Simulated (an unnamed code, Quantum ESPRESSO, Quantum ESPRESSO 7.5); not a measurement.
# Gate doping of 1T-TiS2, 1 layer

How rigid are the bands of 1T-TiS2, 1 layer under field-effect doping?

Calculated with Quantum ESPRESSO 7.5; plane-wave DFT, PBE, GBRV ultrasoft pseudopotentials (geometry by the unnamed code with PAW datasets; geometry under PBE).

### 1. The starting structure

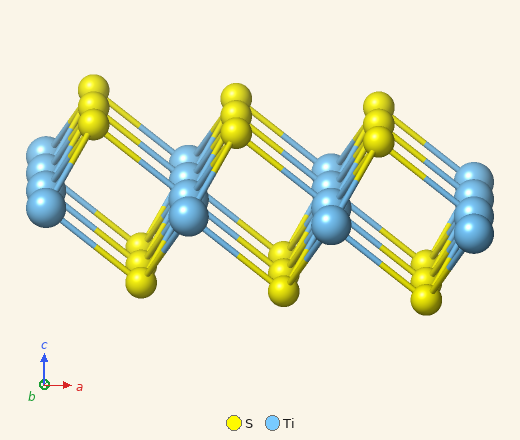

Start, viewed nearly edge on; sulfur yellow, titanium blue. 3×3×1 cells are drawn. Some periodic images of atoms are drawn too.

The cell holds 3 atoms: 2 S and 1 Ti. Cell: a = 3.410 Å, b = 3.410 Å, c = 25.114 Å, α = 90.0°, β = 90.0°, γ = 120.0°. It derives from TiS2. Vacuum lies along c.

### 2. Geometry from the unnamed code

A relaxation in the unnamed code fixes the structure of this slab for the runs on it.

File input.yaml:

```yaml
crystal:
  lattice:
    - [3.41, 0.0, 0.0]
    - [-1.705, 2.9531466269, 0.0]
    - [0.0, 0.0, 25.1138828923]
  atoms:
    - { symbol: S, position: [0.6666666667, 0.3333333333, 0.4380047501] }
    - { symbol: Ti, position: [0.0, 0.0, 0.5] }
    - { symbol: S, position: [0.3333333333, 0.6666666667, 0.5619952499] }
kpoints:
  mp_grid: { grid: [12, 12, 1] }
hamiltonian:
  xc: pbe
scf:
  occupations: { method: fermi_dirac, width: 0.05 }
  convergence: { dr2_threshold: 1.0e-08 }
efield:
  axis: 3
  dipole_correction: true
  ramp_position: 0.97
  ramp_width: 0.04
relax:
  f_tol: 0.01
  cell: { fix: [c, alpha, beta] }
output:
  write_potential: true
  write_density: true
  volumetric_format: npy
```

Launch:

```bash
$ dft run input.yaml --threads 4 --pin off --max-ram 8192MiB --backend cpu --events-out ev --progress --plain --runs-dir out
```

Numbers of over 12 decimals in the logs are rounded to 6 here.

Output:

```text
Warning: relax.cell: scf.convergence.dr2_threshold = 1e-8 eV is looser than the 3e-10 eV advised for a relaxation that steers and ends on the stress (1e-10 eV for each atom of the cell: 3). What an SCF threshold leaves in a stress goes as its square root, and in the free energy as the threshold itself, and one threshold admits the most on a small cell: [figures from the program's tests cut] Set scf.convergence.dr2_threshold to 3e-10 eV or tighter. The threshold is an SCF's pass mark: one that does not reach it within its budget of iterations ends unconverged, or closes short of it on a stop that the run arms, and scf.convergence.dr2_threshold's page says what that costs each kind of run
Engine: dft, aarch64-unknown-linux-gnu
Pseudopotentials: kind: paw
Pseudopotential: S, paw, valence charge 6, recommended cutoff 420 eV (normal), S.paw
Pseudopotential: Ti, paw, valence charge 12, recommended cutoff 420 eV (normal), Ti.paw
Functional definition: PBE
  parameter kappa = 0.804
  parameter beta = 0.066725
  exchange = pbe_x(kappa = kappa, mu = beta*pi^2/3)
  correlation = pbe_c(beta = beta)
Crystal: 3 atoms, lattice volume = 252.903 Å³
Basis set: ecut = 420 eV, 4943 PW (Γ), exchange–correlation on 48×48×360 points (8 copies of the dense FFT grid, shifted against one another)
Bands: 16, of which v1, the nominal top of the filled ones, is band 12 counted from 1 (11 counted from 0)
Symmetry: 6 space group operations
k-points: 19 of 144 (time reversal used)
Non-local potential: S, projectors of the file, l = 0: 2, l = 1: 2, l = 2: 2
Non-local potential: Ti, projectors of the file, l = 0: 3, l = 1: 2, l = 2: 3, l = 3: 1
PAW form: soft (Blöchl's): semilocal exchange-correlation on the pseudo side does not see the compensation charge
PAW one-centre angular grid: S, 110 points (default); XC on 64 Gauss nodes
PAW one-centre angular grid: Ti, 590 points (default); XC on 64 Gauss nodes
Initial density: superposition of atomic densities (neutral atoms: chi_scale 0, normalization atom), corrected by the library's trained network
Initial wavefunctions: pseudopotential atomic-orbital guess
Functional: x = pbe(κ = 0.804, μ = 0.219515), c = pbe(β = 0.066725)
SCF iter   1: F=—  HF=-4307.484144 eV  |F-HF|=—  |Δ(HF+E_count)|=         —  Δρ=1.02e-3  dr2=4.32e-3  ethr=1.77e-3  p=0.000 e·Å  D=5.08e-7 V/Å  ΔV_dip=-0.00 eV  dr2_dipole=1.62e-9  V_vac-E_F(+/−)=5.95/5.95 eV  ⟨swp⟩=8.1  Hψ=1946  notcnv=0
efield: sawtooth ramp at fractional position 0.9700 (set: `efield.ramp_position`, or a place that a band, a saddle search or an elastic batch's reference lends), width 0.0400; the density the first Hamiltonian is built on has a dipole p = 0.000 e·Å; the dipole correction subtracts the counter field D = 5.08e-7 V/Å, which shifts the + side's vacuum level by -0.00 eV against the − side's; the planar-averaged density in the ramp window peaks in size at 4.6e-7 e/Å³
preconditioner: auto → LDOS  [metal: Δε(μ)=0.108 eV  Ē_g=6.577 eV  σ=0.050 eV  W_gap=0.43  n_scr=14 (ndim 8)  ℏωp=9.3 eV  f_vac=0.726  D(μ)=0.72/eV (n_scr^D=4)  β→1.0]
SCF iter   2: F=—  HF=-4307.488101 eV  |F-HF|=—  |Δ(HF+E_count)|=   3.96e-3  Δρ=1.51e-3  dr2=1.58e-2  ethr=1.80e-5  p=-0.000 e·Å  D=-5.33e-6 V/Å  ΔV_dip=0.00 eV  dr2_dipole=1.90e-8  V_vac-E_F(+/−)=5.98/5.98 eV  ⟨swp⟩=3.3  Hψ=833  notcnv=0
SCF iter   3: F=—  HF=-4307.486597 eV  |F-HF|=—  |Δ(HF+E_count)|=   1.50e-3  Δρ=3.40e-4  dr2=7.34e-4  ethr=1.80e-5  p=0.000 e·Å  D=4.44e-6 V/Å  ΔV_dip=-0.00 eV  dr2_dipole=4.82e-10  V_vac-E_F(+/−)=5.91/5.91 eV  ⟨swp⟩=2.0  Hψ=494  notcnv=0
SCF iter   4: F=—  HF=-4307.486538 eV  |F-HF|=—  |Δ(HF+E_count)|=   5.89e-5  Δρ=5.16e-5  dr2=2.36e-5  ethr=3.06e-6  p=-0.000 e·Å  D=-1.26e-6 V/Å  ΔV_dip=0.00 eV  dr2_dipole=9.84e-11  V_vac-E_F(+/−)=5.91/5.91 eV  ⟨swp⟩=1.9  Hψ=345  notcnv=0
SCF iter   5: F=—  HF=-4307.486500 eV  |F-HF|=—  |Δ(HF+E_count)|=   3.83e-5  Δρ=1.84e-5  dr2=1.03e-6  ethr=9.85e-8  p=-0.000 e·Å  D=-7.81e-7 V/Å  ΔV_dip=0.00 eV  dr2_dipole=1.79e-12  V_vac-E_F(+/−)=5.92/5.92 eV  ⟨swp⟩=2.0  Hψ=456  notcnv=0
SCF iter   6: F=—  HF=-4307.486465 eV  |F-HF|=—  |Δ(HF+E_count)|=   3.43e-5  Δρ=3.27e-6  dr2=1.91e-8  ethr=4.30e-9  p=-0.000 e·Å  D=-8.64e-7 V/Å  ΔV_dip=0.00 eV  dr2_dipole=2.65e-13  V_vac-E_F(+/−)=5.92/5.92 eV  ⟨swp⟩=2.2  Hψ=468  notcnv=0
SCF iter   7: F=-4307.486466 eV  HF=-4307.486466 eV  |F-HF|=3.27e-8  |Δ(HF+E_count)|=   3.42e-7  Δρ=9.02e-7  dr2=1.61e-9  ethr=4.17e-11  p=-0.000 e·Å  D=-1.02e-6 V/Å  ΔV_dip=0.00 eV  dr2_dipole=2.74e-13  V_vac-E_F(+/−)=5.92/5.92 eV  ⟨swp⟩=9.6  Hψ=2019  notcnv=0
SCF 1 converged in 7 iterations: F = -4307.486466 eV  dr2 = 1.61e-9
  greatest PAW one-centre occupation: 0.999 electrons in one spin orbital (limit 2), on the Ti atom at site 1 (counted from 0), in its partial waves of l = 0
relax step   1: F+E_penalty+E_count = -4307.48646557 eV  Δ(F+E_penalty+E_count) = +0.000e0 eV  max|allowed force component| = 1.477e0 eV/Å  Δτ_max = 0.0000 Å  P = -1.734 GPa  Ω = 252.903 Å³  fix = [c, alpha, beta]  reactions: c -2.913 GPa  (7 SCF iters, accepted)
Crystal: 3 atoms, lattice volume = 257.432 Å³
Basis set: ecut = 420 eV, 5003 PW (Γ), exchange–correlation on 48×48×360 points (8 copies of the dense FFT grid, shifted against one another)
Initial density: handed on by an earlier stage of this run
Initial wavefunctions: those handed on with the density
iter 1 solved again at ethr=8.33e-4 eV; its pass at ethr=3.10e-3 eV (dr2=2.00e-1 eV) is discarded
SCF iter   1: F=—  HF=-4307.704833 eV  |F-HF|=—  |Δ(HF+E_count)|=         —  Δρ=6.01e-3  dr2=2.39e-1  ethr=8.33e-4  p=-0.000 e·Å  D=-1.03e-6 V/Å  ΔV_dip=0.00 eV  dr2_dipole=4.47e-11  V_vac-E_F(+/−)=5.92/5.92 eV  ⟨swp⟩=1.4  Hψ=2424  notcnv=0
efield: sawtooth ramp at fractional position 0.9700 (set: `efield.ramp_position`, or a place that a band, a saddle search or an elastic batch's reference lends), width 0.0400; the density the first Hamiltonian is built on has a dipole p = -0.000 e·Å; the dipole correction subtracts the counter field D = -1.03e-6 V/Å, which shifts the + side's vacuum level by +0.00 eV against the − side's; the planar-averaged density in the ramp window peaks in size at 1.9e-6 e/Å³
eigensolver tolerance schedule calibrated: the retry pair's looser diagonalisation under-reported the residual by θ = 0.16 (0.28/decade); ethr = c·dr2/N_el runs at the constant in force after the calibration composes with the one it found (an armed cap, an earlier calibration), c = 1.2e-2
[...]
SCF iter   5: F=—  HF=-4307.693153 eV  |F-HF|=—  |Δ(HF+E_count)|=   4.92e-5  Δρ=2.21e-5  dr2=1.34e-6  ethr=1.82e-7  p=-0.000 e·Å  D=-2.65e-6 V/Å  ΔV_dip=0.00 eV  dr2_dipole=1.84e-10  V_vac-E_F(+/−)=5.81/5.81 eV  ⟨swp⟩=2.9  Hψ=610  notcnv=0
SCF iter   6: F=—  HF=-4307.693109 eV  |F-HF|=—  |Δ(HF+E_count)|=   4.44e-5  Δρ=6.58e-6  dr2=1.23e-7  ethr=5.58e-9  p=0.000 e·Å  D=1.99e-6 V/Å  ΔV_dip=-0.00 eV  dr2_dipole=5.21e-10  V_vac-E_F(+/−)=5.81/5.81 eV  ⟨swp⟩=2.4  Hψ=510  notcnv=0
SCF iter   7: F=-4307.693109 eV  HF=-4307.693109 eV  |F-HF|=4.56e-9  |Δ(HF+E_count)|=   5.79e-8  Δρ=9.98e-7  dr2=5.27e-9  ethr=4.17e-11  p=-0.000 e·Å  D=-4.59e-6 V/Å  ΔV_dip=0.00 eV  dr2_dipole=8.19e-10  V_vac-E_F(+/−)=5.81/5.81 eV  ⟨swp⟩=8.2  Hψ=2227  notcnv=0
SCF 3 converged in 7 iterations: F = -4307.693109 eV  dr2 = 5.27e-9
relax step   3: F+E_penalty+E_count = -4307.69310915 eV  Δ(F+E_penalty+E_count) = -2.579e-2 eV  max|allowed force component| = 4.220e-2 eV/Å  Δτ_max = 0.0544 Å  P = -0.124 GPa  Ω = 255.013 Å³  energy of the carried Pulay correction = -2.360e-5 eV  fix = [c, alpha, beta]  reactions: c -0.075 GPa  (7 SCF iters, accepted)
[...]
relax step   4: F+E_penalty+E_count = -4307.69375145 eV  Δ(F+E_penalty+E_count) = -6.423e-4 eV  max|allowed force component| = 7.614e-3 eV/Å  Δτ_max = 0.0002 Å  P = -0.034 GPa  Ω = 253.945 Å³  energy of the carried Pulay correction = -1.168e-5 eV  fix = [c, alpha, beta]  reactions: c -0.014 GPa  (6 SCF iters, accepted)
Initial wavefunctions: pseudopotential atomic-orbital guess (no wavefunctions were taken with the density)
iter 1 solved again at ethr=8.17e-7 eV; its pass at ethr=3.10e-3 eV (dr2=1.96e-4 eV) is discarded
SCF iter   1: F=—  HF=-4307.693557 eV  |F-HF|=—  |Δ(HF+E_count)|=         —  Δρ=2.24e-5  dr2=3.28e-8  ethr=8.17e-7  p=-0.000 e·Å  D=-2.34e-6 V/Å  ΔV_dip=0.00 eV  dr2_dipole=1.70e-10  V_vac-E_F(+/−)=5.80/5.80 eV  ⟨swp⟩=3.8  Hψ=2891  notcnv=0
efield: sawtooth ramp at fractional position 0.9700 (set: `efield.ramp_position`, or a place that a band, a saddle search or an elastic batch's reference lends), width 0.0400; the density the first Hamiltonian is built on has a dipole p = -0.000 e·Å; the dipole correction subtracts the counter field D = -2.34e-6 V/Å, which shifts the + side's vacuum level by +0.00 eV against the − side's; the planar-averaged density in the ramp window peaks in size at 1.9e-6 e/Å³
eigensolver tolerance schedule: the retry pair's looser diagonalisation over-reported the residual by 5969.66 of it (diagonalisation noise at an unbounded share of the residual, at the tolerance the schedule requests for it); recorded, not acted on — ethr = c·dr2/N_el stays at c = 1.0e-1
preconditioner: auto → LDOS  [insulator: Δε(μ)=0.392 eV  Ē_g=6.879 eV  σ=0.050 eV  W_gap=0.54  n_scr=14 (ndim 8)  ℏωp=9.3 eV  f_vac=0.736  D(μ)=0.40/eV (n_scr^D=4)  ε∞_Penn≈2.8  β→1.0]
SCF iter   2: F=—  HF=-4307.693764 eV  |F-HF|=—  |Δ(HF+E_count)|=   2.07e-4  Δρ=2.33e-6  dr2=2.17e-8  ethr=1.37e-10  p=0.000 e·Å  D=3.36e-6 V/Å  ΔV_dip=-0.00 eV  dr2_dipole=9.07e-10  V_vac-E_F(+/−)=5.80/5.80 eV  ⟨swp⟩=4.2  Hψ=843  notcnv=0
SCF iter   3: F=—  HF=-4307.693761 eV  |F-HF|=—  |Δ(HF+E_count)|=   3.22e-6  Δρ=1.25e-6  dr2=1.13e-8  ethr=9.03e-11  p=-0.000 e·Å  D=-4.51e-6 V/Å  ΔV_dip=0.00 eV  dr2_dipole=9.46e-10  V_vac-E_F(+/−)=5.80/5.80 eV  ⟨swp⟩=3.3  Hψ=629  notcnv=0
SCF iter   4: F=-4307.693764 eV  HF=-4307.693764 eV  |F-HF|=4.50e-7  |Δ(HF+E_count)|=   2.76e-6  Δρ=6.72e-7  dr2=1.18e-9  ethr=4.17e-11  p=-0.000 e·Å  D=-5.28e-7 V/Å  ΔV_dip=0.00 eV  dr2_dipole=9.05e-13  V_vac-E_F(+/−)=5.80/5.80 eV  ⟨swp⟩=11.6  Hψ=2144  notcnv=0
SCF 5 converged in 4 iterations: F = -4307.693764 eV  dr2 = 1.18e-9
relax step   5: F+E_penalty+E_count = -4307.69376398 eV  Δ(F+E_penalty+E_count) = -1.253e-5 eV  max|allowed force component| = 7.639e-3 eV/Å  Δτ_max = 0.0000 Å  P = -0.033 GPa  Ω = 253.945 Å³  fix = [c, alpha, beta]  reactions: c -0.014 GPa  stress off target by 4.34e-2 GPa on what of the cell is left free  SCF on the basis re-selected at this cell (its energy is not comparable with the rows above)  (4 SCF iters)
basis re-selected at this cell: Δ(F+E_penalty+E_count) = -1.253e-5 eV, ΔP = +0.000 GPa vs the last step (what re-selecting the basis moved, of the pressure what is left beyond the Pulay correction that the steps carried, after the strain that the cell walked since its last selection, with what the two solves' SCF thresholds leave and, on support functions, any second-order correction that the steps lacked; it is no m [...]
WARN: The input density's exchange-correlation potential varies sharply where the density is thin. Do not read a vacuum level from v_tot or v_xc, or from such a field of the output density. On a cell that repeats whose density bears no net charge and no dipole along the vacuum's axis use v_es (v_loc + v_h of the components); under efield.dipole_correction with no amplitude use v_es + v_field, which holds any external [...]
SCF converged after 4 iterations
Free energy (F): -4307.693764 eV
Harris-Foulkes:  -4307.693764 eV  (|F-HF|=4.50e-7)
Internal energy: -4307.690318 eV  (E = F + TS)
E sigma→0 (E₀):  -4307.692041 eV
Entropy (-TS):   -0.003446 eV (-1.149 meV/atom)
Fermi energy:    -2.725129 eV
Dipole field:    D = -0.000002 V/Å  (p = -0.000002 e·Å, saw-weighted, corrected)
Work function:   Φ+ = 5.7994 eV   Φ− = 5.7994 eV
Levels:          The Fermi level and band energies are counted from a zero that moves with the ramp; work functions are not
--- Per-component energies (eV) ---
  E_band       = -467.222355
  E_kinetic    = 484.527142
  E_local      = -16594.351260  (includes V_loc(G=0)·N_el)
  E_nonlocal   = 62.584525
  E_hartree    = 8027.830622
  E_xc         = -292.099225
  E_vxc        = -297.284681  (∫ρ·V_xc dr)
  E_paw        = -2246.700750  (= ΣΔE_a)
  E_vpaw       = -178.360033  (= ΣTr[D̂ρ^β])
  E_aug_tail   = 0.000133  (compensation charges beyond the density's cutoff)
  E_efield     = 0.000000  (sawtooth field / dipole correction)
  E_vefield    = 0.000010  (∫n·V_field dr)
  E_ewald      = 6250.518495
  E_smearing   = -0.003446  (= −TS)
  E_closure    = 0.000000  (closes the sum)
  Σ components = -4307.693764   (vs F -4307.693764, Δ=0.00e0)
--- Forces (eV/Å), atoms counted from 1 ---
  atom   1  S      0.00000000     0.00000000     0.00763889
  atom   2  Ti     0.00000000     0.00000000    -0.00002192
  atom   3  S      0.00000000     0.00000000    -0.00761608
  max |Σ_I F_I| component: 8.89e-7 eV/Å
--- Stress (GPa, compression-positive) ---
       -0.043357       0.000000       0.000000
        0.000000      -0.043357       0.000000
        0.000000       0.000000      -0.013571
  P = ⅓ Tr σ = -0.0334 GPa (-0.334 kbar)
--- Band table (eV; the first three rows and the last of 19) ---
  k-point 0: bands = [... 8 lower, -5.4908, -4.1199, -2.7171, -2.7171, -2.2815, -2.2815, -1.6338, 0.8801]
  k-point 1: bands = [... 8 lower, -5.4620, -3.9169, -3.4086, -3.1096, -2.1116, -1.9045, -1.4781, 0.5869]
  k-point 2: bands = [... 8 lower, -5.3943, -4.5173, -3.6709, -3.5886, -2.1686, -1.4890, -1.2086, 0.1667]
  k-point 18: bands = [... 8 lower, -6.7343, -5.3489, -5.1091, -5.1091, -1.6127, -1.1255, -1.1255, 0.4750]
--- Relaxed structure (4 steps of the walk, 4 accepted, 1 SCFs on fresh bases) ---
  F+E_penalty+E_count = -4307.69376398 eV   max|allowed force component| = 7.639e-3 eV/Å   (the final SCF, on the basis selected at the relaxed cell)
  cell:  # Å, volume = 253.9447 Å³
    - [3.417019, 5.194759155107051e-19, 0]
    - [-1.708509, 2.959225, 0]
    - [0, 0, 25.1138828923]
  atoms:
    - { symbol: S, position: [0.666667, 0.333333, 0.443489] }
    - { symbol: Ti, position: [0, 0, 0.500000] }
    - { symbol: S, position: [0.333333, 0.666667, 0.556511] }
```

Elapsed: 8.5 s, on 4 threads of Arm Neoverse V2, shared host; peak memory 0.51 GiB.

The steps of the relaxation:

```csv
step,energy less that of the first step (eV),largest force component (eV/Å),pressure (GPa),volume (Å³)
1,0.0000,1.4766,-1.73,252.90
2,-0.1809,0.5313,0.46,257.43
3,-0.2066,0.0422,-0.12,255.01
4,-0.2073,0.0076,-0.03,253.94
5*,-0.2073,0.0076,-0.03,253.94
```

Relaxation steps marked * repeat the geometry before them on a plane-wave basis chosen anew for their cell, so energy and pressure can jump there.

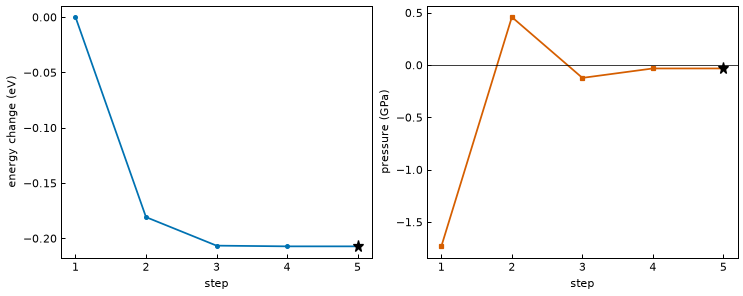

Energy and pressure along the relaxation. Stars mark steps on a basis chosen anew.

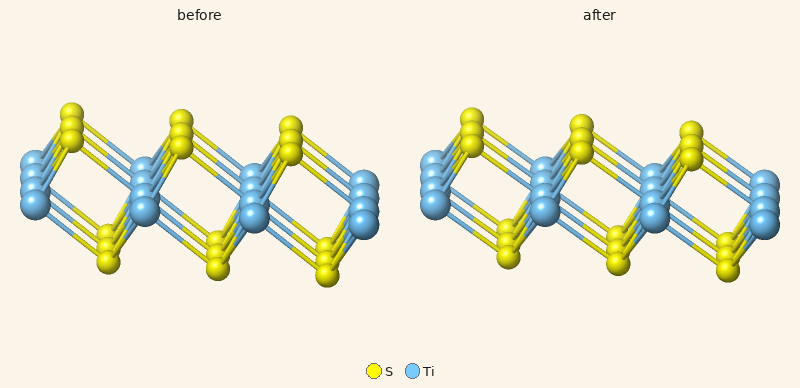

Before and after, at one scale.

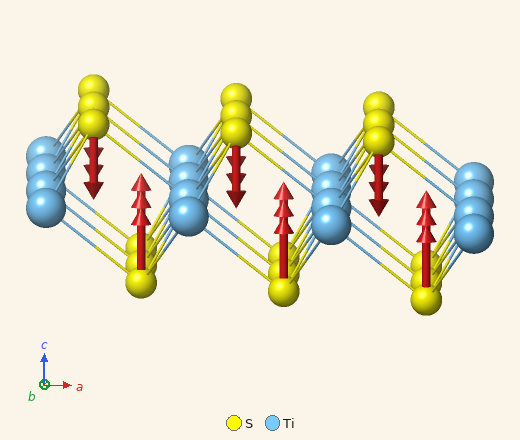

Displacements in the relaxation, exaggerated, measured against the changing cell; the longest in the cell stands for 0.14 Å. 3×3×1 cells are drawn. Some periodic images of atoms are drawn too.

```csv
cell as run,before,after,change
a (Å),3.410,3.417,+0.2 %
b (Å),3.410,3.417,+0.2 %
```

The atoms that moved most (Å, along periodic axes as changes of fractional coordinates times the final cell, across vacuum about the mean position):

```csv
atom,dx,dy,dz,length
S3,0.000,0.000,-0.138,0.138
S1,0.000,0.000,0.138,0.138
```

Final coordinates:

```xyz
3
Lattice="3.4170 0.0000 0.0000 -1.7085 2.9592 0.0000 0.0000 0.0000 25.1139" Properties=species:S:1:pos:R:3
S     1.7085    0.9864   11.1377
Ti    0.0000    0.0000   12.5569
S     0.0000    1.9728   13.9762
```

Numbers from this step:

```
free energy                     : -4307.6938 eV
energy at zero smearing         : -4307.6920 eV
smearing term TS                : 0.003446 eV
Fermi energy                    : -2.725 eV
gap by band count               : 0.07034 eV
symmetry operations             : 6
work function of the upper face : 5.799 eV
work function of the lower face : 5.799 eV
dipole along the normal         : -2.33e-6 e·Å
```

[end of part 1 of 7]

[Logs are printed without paths, hosts, clocks, repeated set-up lines and the standing remarks that a program may print on its own settings, such as how far it seeks lower states.]

[Hosts, paths, dates, database ids (printed as entryN), source tags and the programs' standing remarks are cut or masked in the printed files.]

[Maps of the electrostatic potential energy from the unnamed code leave out the sawtooth potential of an applied field or a dipole correction, so their vacuum need not be flat; planar profiles and work functions include it.]
